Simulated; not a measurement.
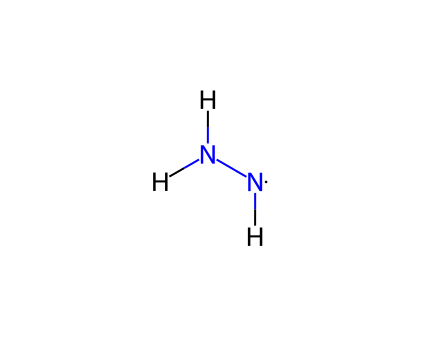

Structural formula above. The species is neutral and a spin doublet. The geometry was computed by an optimisation with PBE0-D4/def2-TZVP.

What does the molecule look like in three dimensions?

It has 5 atoms: 2 nitrogen and 3 hydrogen (N₂H₃). As SMILES it reads `[NH]N`. It is an open-shell species. Coordination, clear cases only: 1 N bent.

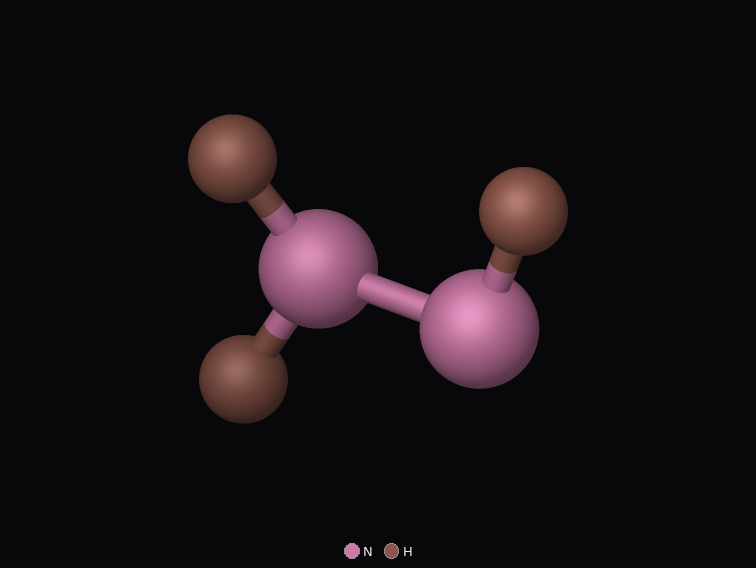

The PBE0-D4/def2-TZVP relaxation behind this (5 atoms in its input) took 3.5 s on 4 threads of Arm Neoverse V1. The host was shared, so the time is rough. The program was a development build.
